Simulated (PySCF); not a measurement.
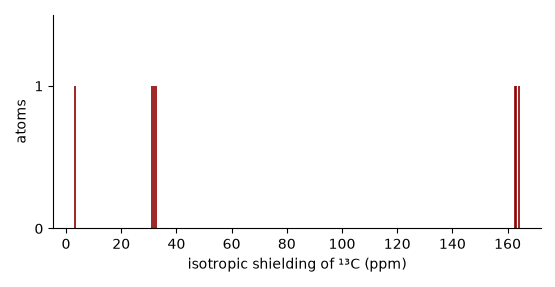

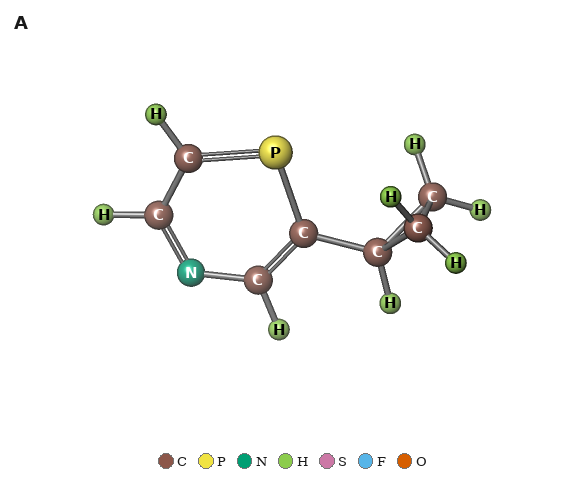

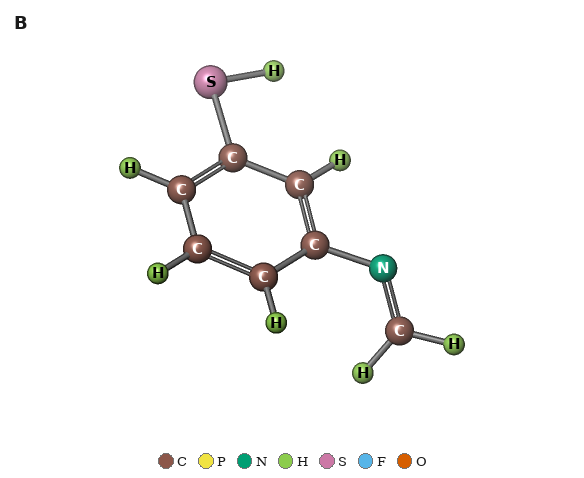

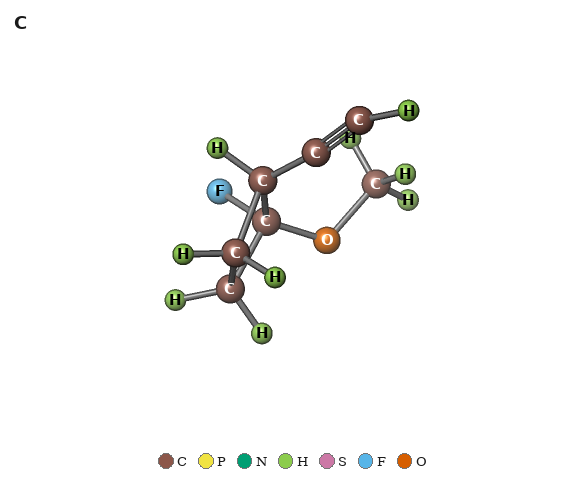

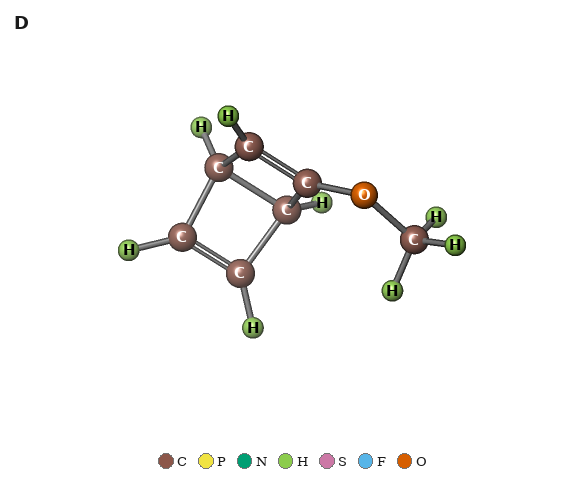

The sticks are computed shieldings of one of the molecules, for one fixed geometry (GFN2-xTB) with near-equal lines merged to their mean. Low shielding means a high chemical shift. Method: GIAO PBE0/pcSseg-1 NMR shielding, non-relativistic, gas phase (PySCF 2.14.0).

Match the spectrum to a structure.

A, `c1cpc(C2CC2)cn1`. Its 7 C atoms give lines at 3.4, 31.1, 31.8, 32.6, 162.6, 163.1, 164.0 ppm.

The geometry is semi-empirical. Around P such bond lengths and angles can be off by a tenth of an ångström or more and by several degrees, and values that hang on the shape move with them.

Time and hardware: 4 timed runs behind this (PBE0/pcSseg-1 NMR shielding; inputs of 16 to 18 atoms) took 21 to 31 s of wall time each, on one thread of Arm Neoverse V1 or Arm Neoverse V2. The hosts were shared with other jobs.
